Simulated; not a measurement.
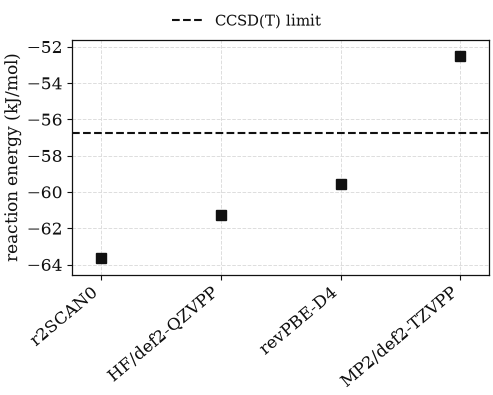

Electronic reaction energy of ZnBH₃O ([BH2][Zn][OH]) + CH₇BSi (CB[SiH3]) → ZnSiH₄O ([OH][Zn][SiH3]) + CH₆B₂ (BBC) (SMILES in brackets) at several levels (functionals in def2-TZVPP unless a basis is named), isolated molecules at PBE0-D4 triple-zeta geometries, minima by their frequencies, no zero-point or thermal terms. The line is frozen-core CCSD(T) at the basis limit (MP2 extrapolated from triple and quadruple zeta, plus CCSD(T) less MP2 in a smaller set). Choice of cores on heavy atoms: Zn/Cu 3s3p. No dispersion term is added to r2SCAN0. The distance of MP2/def2-TZVPP to the limit includes basis error. The limit lies 4.3 kJ/mol from CCSD(T)/def2-TZVPP, so the line itself is uncertain by a part of that.

Question: Which level comes closest to the line (CCSD(T) limit), and which misses most?

Answer: Closest revPBE-D4 (−59.6 kJ/mol), against −56.8 kJ/mol; farthest r2SCAN0 (−63.7 kJ/mol).

Question: Give the values.

Answer:
```tsv
level	kJ/mol	less CCSD(T) limit
r2SCAN0	−63.7	−6.9
HF/def2-QZVPP	−61.3	−4.5
revPBE-D4	−59.6	−2.8
MP2/def2-TZVPP	−52.5	4.2
CCSD(T) limit	−56.8	0.0
```

Known limits of this run: no scalar relativity up to krypton.
